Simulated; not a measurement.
# C2H7GeN (SMILES C[CH2][Ge][NH2]): what the fields show

Input

```
crystal:
  periodic: [false, false, false]
  atoms:
    - {symbol: C, position_ang: [-0.732715, 1.222909, 0.375809]}
    - {symbol: C, position_ang: [-0.261579, -0.132999, 0.898890]}
    - {symbol: Ge, position_ang: [1.621491, -0.488074, 0.293338]}
    - {symbol: N, position_ang: [1.158386, -1.282982, -1.276229]}
    - {symbol: H, position_ang: [-0.768225, 1.241294, -0.717151]}
    - {symbol: H, position_ang: [-1.733024, 1.476616, 0.739144]}
    - {symbol: H, position_ang: [-0.065305, 2.032611, 0.688918]}
    - {symbol: H, position_ang: [-0.924822, -0.933975, 0.555561]}
    - {symbol: H, position_ang: [-0.284914, -0.140953, 1.992922]}
    - {symbol: H, position_ang: [0.213222, -1.462637, -1.581730]}
    - {symbol: H, position_ang: [1.842884, -1.588808, -1.948874]}
basis:
  gaussian: {orbitals: def2-TZVPP}
hamiltonian: {xc: pbe0, dispersion: d4}
output: {orbitals: {seedname: orbitals}}
```

Run with:

```sh
dft run in.yaml --threads 4 --pin off --events-out ev --progress --plain --max-ram 10444MiB
```

Geometry: PBE0-D4/def2-TZVP.

These are results of RKS PBE0-D4/def2-TZVPP, not measurements.

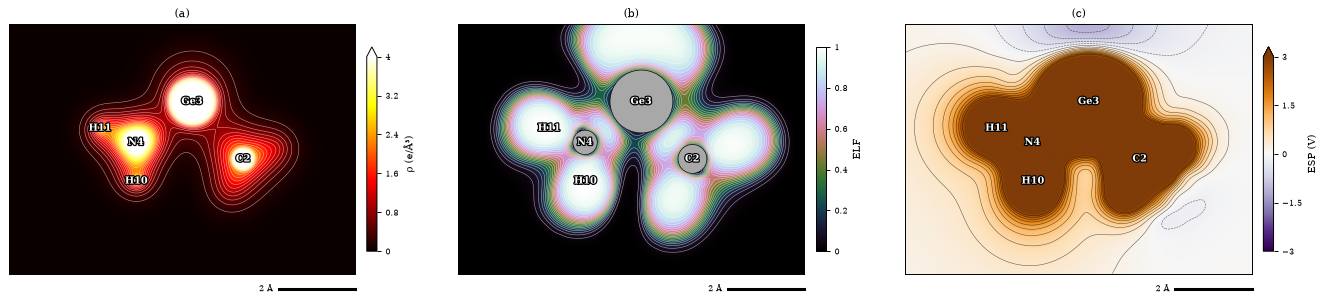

Figure 1. (a) total electron density; (b) ELF; (c) molecular electrostatic potential on the plane of atoms Ge3, N4 and H11. Grey discs cover the atomic cores in the ELF map.

Read the bonding off the picture.

- The plane passes through C, Ge, N and H nuclei.
- Ge–N (1.82 Å): the density is about 0.96 e/Å³ at the midpoint; the ELF peaks at about 0.90 in the valence shell of N, 0.6 Å from its nucleus, and is about 0.45 at the midpoint.
- C–Ge (2.01 Å): ρ is about 0.82 e/Å³ halfway; the ELF peaks at about 0.95 in the valence shell of C, 0.8 Å from its nucleus, and is about 0.75 at the midpoint.
- N–H (1.01 Å): ρ is about 2.9 e/Å³ halfway; the ELF climbs to about 1 towards the hydrogen, as it does in any bond to H; an ordinary covalent bond to hydrogen.
- In this plane, outside the dense part of the molecule, the potential is most negative (−1.1 V) near Ge3.

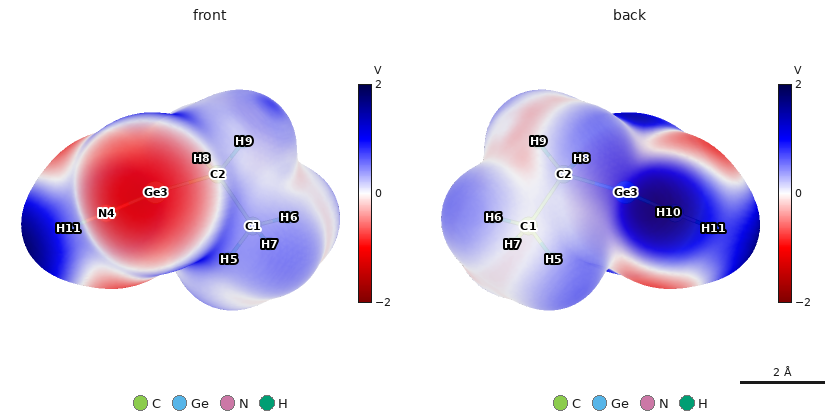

Figure 2. The molecular electrostatic potential painted on the density surface at 0.002 e/bohr³, seen from the front and from behind; the colour scale runs from red (negative) to blue (positive).

Describe the electrostatic potential map.

The most negative region (about −1.0 V, or −23 kcal/mol for a unit charge) lies over Ge3, the most positive (about +1.7 V, or +39 kcal/mol for a unit charge) over H10 and H11.

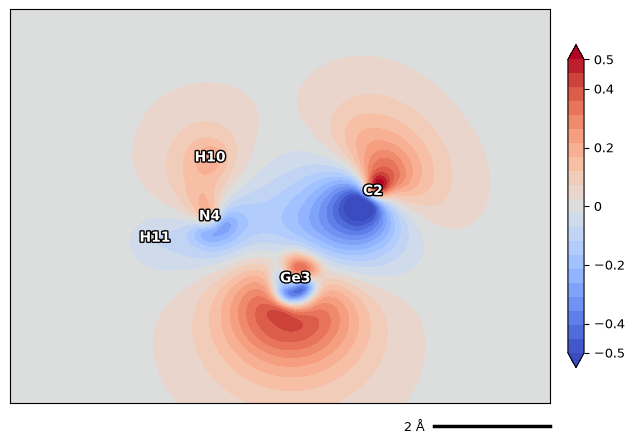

Figure 3. The HOMO on the plane of atoms H10, N4 and H11 (values in Å⁻³ᐟ²; the overall sign is arbitrary).

Where does this orbital lie, and at what energy?

By Hirshfeld shares it lies mainly on Ge3 (about 60 %) and C2 (about 20 %). Its energy is −6.07 eV.

The PBE0-D4/def2-TZVPP single point behind this (11 atoms in its input) took 1.6 s of wall time on 4 threads of Intel Xeon 6975P-C. The host was shared, and the program was a development build.
